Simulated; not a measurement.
**Geometry relaxation of CH7FGe (part 2 of 2)**

CH7FGe; RKS B3LYP/def2-SVP. The input holds or restrains some coordinates. It belongs to a series of runs on one base structure; here: pulled along the bonds that form and break, towards end B.

Geometry of the input (Å):
```
Ge 0.0000  0.0000  0.0000
C  0.0000  0.0000  2.3100
H  -0.9996  -0.3092  2.6805
H  0.7676  -0.7111  2.6805
H  0.2320  1.0203  2.6805
H  1.4616  0.0000  -0.5162
H  -0.7300  1.2648  -0.5162
H  -0.7300  -1.2648  -0.5162
F  0.7368  -1.7285  0.6243
H  0.5078  -1.1914  1.7500
```

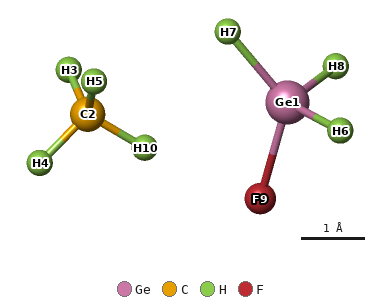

**Figure 1.** The geometry at step 9 of the log (ball-and-stick view, seen at a tilt; atoms are numbered from 1 in the order of the input).

## Trajectory as extended XYZ, continued
```
10
Properties=species:S:1:pos:R:3:forces:R:3 step=2 energy=-60373.16515
Ge    0.0282   -0.0707   -0.1794   -0.1015   0.1623   0.6923
C     0.0030   -0.0261    2.4547   -1.2977   0.0932  -2.3920
H    -1.0123   -0.3168    2.6963   -0.1008  -0.2847   0.6086
H     0.7904   -0.7178    2.7273    1.3993  -0.2571   3.1395
H     0.2401    1.0214    2.6904    0.6365  -0.4578  -0.3087
H     1.4783    0.0124   -0.5293    0.7245   0.9184  -0.6929
H    -0.7302    1.2679   -0.5120    0.0590   0.0761   0.6362
H    -0.7593   -1.2696   -0.5405   -1.7203  -0.0495  -1.3102
F     0.7471   -1.7354    0.5011    1.0608  -1.2784   2.6808
H     0.4610   -1.0850    1.8686   -0.6598   1.0777  -3.0535
10
Properties=species:S:1:pos:R:3:forces:R:3 step=3 energy=-60372.98750
Ge    0.0660   -0.1554   -0.3147   -0.3170   0.9172   0.4688
C    -0.0033   -0.0460    2.5823   -0.1400  -0.0862  -1.3668
H    -1.0244   -0.3266    2.7197   -0.6305  -0.3820   1.0726
H     0.8189   -0.7240    2.8129    1.2976  -0.0222   4.2426
H     0.2538    1.0168    2.6781    0.4608  -0.4776  -0.6394
H     1.5042    0.0325   -0.5521    1.2347   1.0358  -0.9878
H    -0.7221    1.2573   -0.4916    0.3669  -0.5113   0.7567
H    -0.8026   -1.2827   -0.5771   -2.2504  -0.5844  -1.6303
F     0.7659   -1.7456    0.3345    1.0791  -1.1038   1.9700
H     0.3898   -0.9462    1.9852   -1.1012   1.2145  -3.8864
10
Properties=species:S:1:pos:R:3:forces:R:3 step=4 energy=-60374.37800
Ge    0.1122   -0.2599   -0.4149   -0.5523   1.2912  -0.0604
C    -0.0059   -0.0487    2.6986    0.7831  -1.2887  -0.6732
H    -1.0513   -0.3307    2.8093   -0.0316   0.0603   1.0490
H     0.8269   -0.7296    3.0075   -0.2356   0.7161   3.1548
H     0.2676    1.0078    2.6347    0.1033  -0.2470  -0.3173
H     1.5548    0.0936   -0.6303    0.6356   0.7537  -1.0448
H    -0.6846    1.2013   -0.4279    0.4815  -0.8874   0.7460
H    -0.9224   -1.2896   -0.6935   -1.4003  -0.1019  -1.4140
F     0.8246   -1.7602    0.2152    0.8882  -1.1600   1.8463
H     0.3244   -0.8039    1.9785   -0.6719   0.8637  -3.2864
10
Properties=species:S:1:pos:R:3:forces:R:3 step=5 energy=-60375.70038
Ge    0.1385   -0.3177   -0.4320   -0.6608   1.2928  -0.7519
C     0.0090   -0.0671    2.7248    0.9830  -1.5347  -0.9856
H    -1.0389   -0.3264    2.8918    0.0032   0.2013   0.7511
H     0.7921   -0.6947    3.1961   -0.4851   0.6964   1.7810
H     0.2703    0.9923    2.6303   -0.0619  -0.1351  -0.0093
H     1.5734    0.1391   -0.7212    0.0727   0.3701  -0.9225
H    -0.6496    1.1321   -0.3603    0.4151  -0.8189   0.8556
H    -0.9935   -1.2715   -0.8079   -0.5130   0.2337  -1.1071
F     0.8603   -1.7880    0.1794    0.7162  -1.1443   1.7401
H     0.2845   -0.7180    1.8763   -0.4693   0.8387  -1.3514
10
Properties=species:S:1:pos:R:3:forces:R:3 step=6 energy=-60376.69360
Ge    0.1653   -0.3749   -0.4458   -0.7065   1.2851  -1.4679
C     0.0363   -0.0982    2.7191   -0.4758  -0.2571  -0.1278
H    -1.0249   -0.3092    2.9693    0.4499   0.2717   0.1874
H     0.7356   -0.6264    3.3578    0.1175   0.0588   0.8996
H     0.2691    0.9708    2.6370   -0.0934  -0.0453   0.0694
H     1.5633    0.1674   -0.8740   -0.3674  -0.0198  -0.6942
H    -0.6042    1.0350   -0.1975    0.3761  -0.7807   0.8468
H    -1.0230   -1.2342   -0.9796    0.2284   0.3916  -0.7271
F     0.8873   -1.8172    0.1929    0.4675  -0.8910   1.5367
H     0.2413   -0.6330    1.7981    0.0037  -0.0132  -0.5229
10
Properties=species:S:1:pos:R:3:forces:R:3 step=7 energy=-60377.10587
Ge    0.1655   -0.3878   -0.4465   -0.7389   1.3181  -1.5630
C     0.0376   -0.0925    2.7195   -0.1777  -0.3993  -0.0193
H    -1.0360   -0.2871    2.9118    0.3336   0.2299   0.1580
H     0.6829   -0.5619    3.4639   -0.0654   0.1821   0.6620
H     0.2653    0.9734    2.5917   -0.0730  -0.0521   0.0598
H     1.5218    0.1594   -0.9945   -0.4744  -0.0276  -0.4858
H    -0.5843    0.9816   -0.0059    0.4750  -0.9563   0.5531
H    -1.0074   -1.1971   -1.0891    0.2985   0.4558  -0.5092
F     0.8855   -1.8319    0.1837    0.3963  -0.7606   1.4222
H     0.3154   -0.6759    1.8425    0.0260   0.0099  -0.2777
10
Properties=species:S:1:pos:R:3:forces:R:3 step=8 energy=-60377.50783
Ge    0.1726   -0.4132   -0.4584   -0.6901   1.2771  -1.7793
C     0.0329   -0.0897    2.7181    0.9105  -0.5511   0.8452
H    -1.0196   -0.2549    2.9116   -0.5471   0.0101   0.1317
H     0.6434   -0.5093    3.5526   -0.3893   0.3833  -0.1392
H     0.2525    0.9695    2.5778    0.0365   0.1884  -0.0313
H     1.4613    0.1672   -1.1165   -0.3933  -0.1018  -0.2637
H    -0.5362    0.8722    0.1479    0.3522  -0.7573   0.3673
H    -0.9821   -1.1332   -1.2225    0.3288   0.3203  -0.2576
F     0.8840   -1.8412    0.2041    0.3226  -0.6692   1.1950
H     0.3374   -0.6873    1.8625    0.0690  -0.0999  -0.0682
10
Properties=species:S:1:pos:R:3:forces:R:3 step=9 energy=-60377.74783
Ge    0.1724   -0.4211   -0.4628   -0.6395   1.1531  -1.8908
C     0.0428   -0.0860    2.7211   -0.3101  -0.1810   0.5961
H    -1.0477   -0.2352    2.9011    0.4823   0.1250  -0.1844
H     0.5907   -0.4388    3.6002    0.0291   0.0784   0.3343
H     0.2670    0.9783    2.5491   -0.0370  -0.1565  -0.0430
H     1.3982    0.1649   -1.2135   -0.2378  -0.0161  -0.0680
H    -0.4971    0.7612    0.3074    0.2417  -0.5378   0.1178
H    -0.9433   -1.0712   -1.3275    0.1766   0.2130  -0.0761
F     0.8776   -1.8471    0.1998    0.3333  -0.7025   1.0534
H     0.3857   -0.7249    1.9024   -0.0386   0.0244   0.1608
10
Properties=species:S:1:pos:R:3:forces:R:3 step=10 energy=-60377.89842
Ge    0.1418   -0.4241   -0.4666   -0.6204   1.1119  -1.8286
C     0.0800   -0.0912    2.7137   -0.0546  -0.1747   0.7823
H    -1.0191   -0.2413    2.7753    0.3707   0.0772  -0.1509
H     0.5095   -0.3212    3.7012   -0.0492   0.0970   0.0939
H     0.3116    0.9544    2.4594   -0.0234  -0.1367  -0.0061
H     1.3614    0.2058   -1.1917   -0.1696  -0.0464   0.0534
H    -0.5422    0.6569    0.4017    0.1424  -0.3790   0.0271
H    -0.9312   -0.9954   -1.4377    0.1834   0.1319   0.0430
F     0.7995   -1.8622    0.2109    0.3302  -0.7786   0.8591
H     0.5349   -0.8016    2.0111   -0.1095   0.0974   0.1267
10
Properties=species:S:1:pos:R:3:forces:R:3 step=11 energy=-60377.96600
Ge    0.0974   -0.4172   -0.4721   -0.5200   0.9927  -1.6785
C     0.1307   -0.0987    2.7069    0.0283  -0.3286   1.1968
H    -0.9689   -0.2791    2.6231    0.6098   0.0623  -0.0228
H     0.4243   -0.2372    3.7832   -0.2084   0.1393  -0.6342
H     0.3617    0.9373    2.4098    0.0047  -0.1687   0.0444
H     1.3399    0.2250   -1.1431   -0.1302  -0.0418   0.1120
H    -0.6190    0.5953    0.4383    0.0859  -0.2639  -0.0371
H    -0.9155   -0.9440   -1.5285    0.1525   0.0908   0.0983
F     0.6926   -1.8617    0.2476    0.3028  -0.8150   0.6819
H     0.7032   -0.8395    2.1121   -0.3254   0.3328   0.2392
10
Properties=species:S:1:pos:R:3:forces:R:3 step=12 energy=-60378.03363
Ge    0.0511   -0.4246   -0.4765   -0.3754   0.9572  -1.3153
C     0.1795   -0.0892    2.6935    0.1278  -0.2152   0.9293
H    -0.9077   -0.2772    2.6024    0.2936   0.0456   0.0024
H     0.4596   -0.1807    3.7668   -0.0923   0.0789  -0.3439
H     0.4117    0.9312    2.3529    0.0135  -0.0939   0.0280
H     1.3500    0.2666   -0.9479   -0.0738  -0.0259   0.0354
H    -0.7732    0.4915    0.4340   -0.0220  -0.1360  -0.0601
H    -0.8265   -0.9032   -1.6571    0.0983   0.0393   0.0070
F     0.5565   -1.8829    0.2821    0.2490  -0.9220   0.5309
H     0.7452   -0.8514    2.1272   -0.2186   0.2720   0.1864
10
Properties=species:S:1:pos:R:3:forces:R:3 step=13 energy=-60378.07924
Ge    0.0191   -0.4266   -0.4686   -0.3770   0.8808  -1.3250
C     0.2192   -0.0792    2.6926    0.2199  -0.1061   0.5558
H    -0.8632   -0.2449    2.6196   -0.0307   0.0250   0.0041
H     0.5114   -0.1465    3.7517    0.0248   0.0287   0.0052
H     0.4705    0.9236    2.3194    0.0120  -0.0331  -0.0056
H     1.3481    0.3000   -0.8037   -0.1812  -0.0497   0.1387
H    -0.9426    0.3952    0.4049    0.0742  -0.0945  -0.1094
H    -0.7138   -0.8692   -1.7679    0.1370   0.0659   0.1440
F     0.4518   -1.9055    0.2988    0.2212  -0.9123   0.4308
H     0.7457   -0.8669    2.1305   -0.1002   0.1952   0.1614
10
Properties=species:S:1:pos:R:3:forces:R:3 step=14 energy=-60378.11712
Ge   -0.0141   -0.4384   -0.4637   -0.3392   0.9279  -1.1436
C     0.2511   -0.0684    2.6834    0.1550  -0.1198   0.4109
H    -0.8441   -0.1472    2.6537    0.0034   0.0278   0.0222
H     0.5794   -0.1199    3.7317    0.0323   0.0191   0.0206
H     0.5652    0.8974    2.2611    0.0062  -0.0415  -0.0033
H     1.3000    0.3635   -0.6203   -0.1475  -0.0436   0.0769
H    -1.0906    0.2808    0.3650    0.0520  -0.0585  -0.0883
H    -0.5941   -0.8431   -1.8448    0.0930   0.0503   0.1056
F     0.4034   -1.9306    0.2834    0.2288  -0.9921   0.4031
H     0.6900   -0.9141    2.1278   -0.0840   0.2305   0.1959
10
Properties=species:S:1:pos:R:3:forces:R:3 step=15 energy=-60378.13711
Ge   -0.0413   -0.4445   -0.4589   -0.3224   1.0448  -1.1040
C     0.2758   -0.0660    2.6792    0.0874  -0.2082   0.2972
H    -0.8293   -0.0453    2.7358    0.2603   0.0349  -0.0258
H     0.6788   -0.0724    3.7080   -0.0244  -0.0235  -0.1521
H     0.6444    0.8416    2.1660   -0.0945  -0.2000   0.0942
H     1.2361    0.4328   -0.4504   -0.1841  -0.0952   0.0408
H    -1.2327    0.1767    0.2982    0.1092  -0.0714  -0.0855
H    -0.4531   -0.8067   -1.9135    0.0646   0.0516   0.1710
F     0.3680   -1.9475    0.2672    0.2457  -1.0545   0.3899
H     0.5995   -0.9886    2.1457   -0.1418   0.5214   0.3743
10
Properties=species:S:1:pos:R:3:forces:R:3 step=16 energy=-60378.15585
Ge   -0.0617   -0.4534   -0.4572   -0.3282   0.9463  -0.9423
C     0.2951   -0.0594    2.6738    0.1075  -0.0818   0.3382
H    -0.7971    0.0300    2.7554   -0.0031  -0.0138   0.0244
H     0.7297   -0.0852    3.6839   -0.0065   0.0015   0.0131
H     0.6916    0.8186    2.1456    0.0210  -0.0124   0.0054
H     1.1669    0.4613   -0.3400    0.0026   0.0061   0.0048
H    -1.3099    0.1030    0.2405   -0.0070  -0.0049   0.0014
H    -0.3645   -0.7841   -1.9331    0.0083  -0.0056  -0.0035
F     0.3409   -1.9602    0.2653    0.2573  -1.0656   0.3666
H     0.5551   -0.9904    2.1430   -0.0519   0.2301   0.1919
```

A run of the B3LYP/def2-SVP relaxation behind this (10 atoms in its input) took 35 s (wall time) on 2 threads of Arm Neoverse V2, with a peak memory of 0.2 GiB. Launch command: `dft run input.yaml --threads 2 --pin off --max-ram 3072MiB --backend cpu --events-out ev --progress --plain --runs-dir out`. The host was shared, and the program was a development build.
